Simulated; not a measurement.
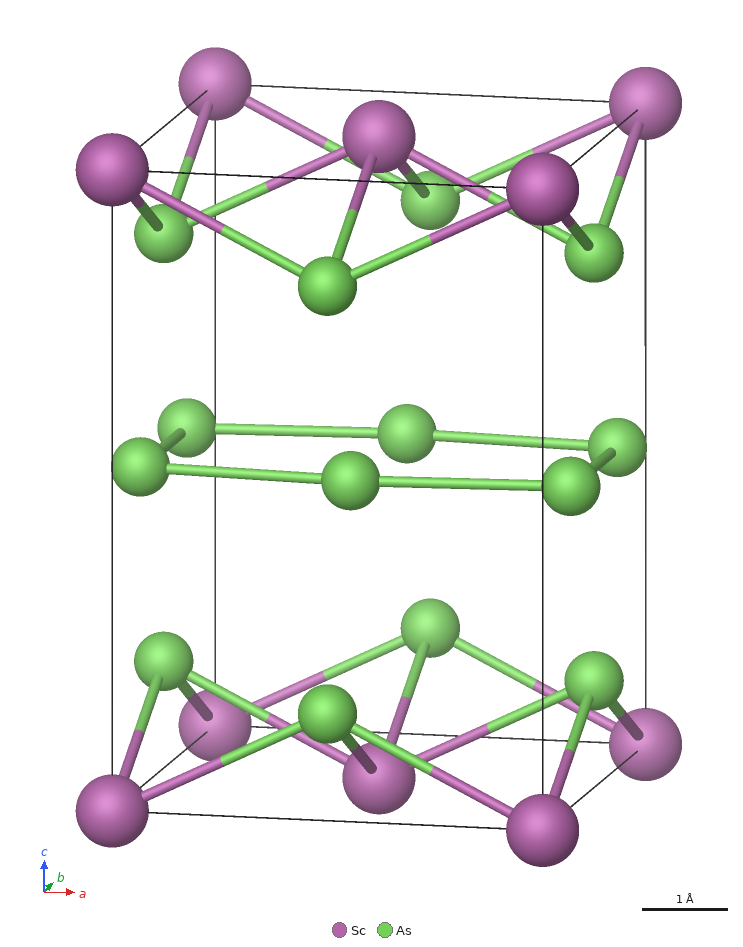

Drawn in the ball-and-stick manner and seen slightly off an axis. One conventional unit cell is outlined, and atoms on its boundary appear in each equivalent place. Cell: a = 5.22 Å, b = 5.36 Å, c = 7.72 Å, α = 90.00°, β = 90.00°, γ = 90.00°.

Origin of the cell: a random cell made by a generator, so it need not be a real form of the compound. Earlier steps of the study, as a rule a relaxation of our own, may have changed the cell and positions, so they can lie some per cent off the listed ones. The program was used for an electronic-structure calculation on it.

**Caption:**

The material is ScAs4. The symmetry is that of Cmmm (No. 65), on a base-centred orthorhombic lattice. Atoms per cell: 10 (2 Sc, 8 As). The Sc atoms are each bonded to eight As in a distorted cubic arrangement at about 2.9 to 3.0 Å. The bonds build ScAs2 and As layers parallel to (001).

Results below were computed with an electronic-structure code, DFT PBE, scalar-relativistic, plane waves, PAW; the settings were a basis cut at 420 eV, k-points about 0.17 Å⁻¹ apart, Gaussian smearing of 0.1 eV, no spin polarisation.

**Classify it as metallic or gapped, with the value.**

A metal: bands cross the Fermi level.

**What net charge does each kind of atom have (Bader)?**

Sc +1.56 e; As -0.79 to +0.01 e.

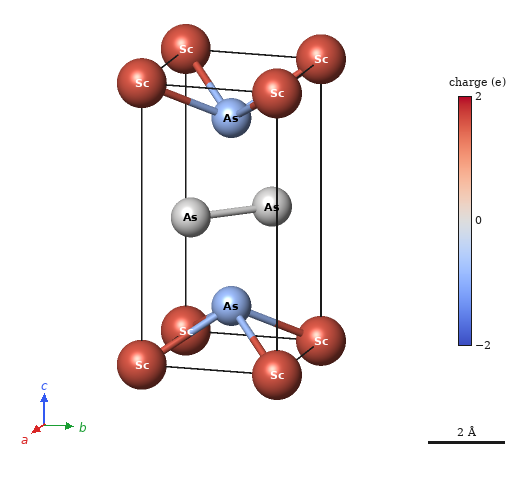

The atoms coloured by those charges. The run's cell of 5 atoms is drawn, so axes and origin can differ from the first picture.

**Is this an equilibrium geometry for the method given?**

Yes. All forces vanish to within 0.01 eV/Å. The pressure is 0.0 GPa, close to zero.

Time and hardware: the PBE single point behind this (5 atoms in its input) took 4.7 min of wall time on one thread of Intel Xeon at 2.5 GHz (Skylake/Cascade Lake), with a peak memory of 0.94 GiB. Launch command: `dft run input.yaml --threads 1 --pin off --max-ram 2560MiB --backend cpu --events-out ev --progress --plain --runs-dir out`. The host was shared, and the program was a development build.
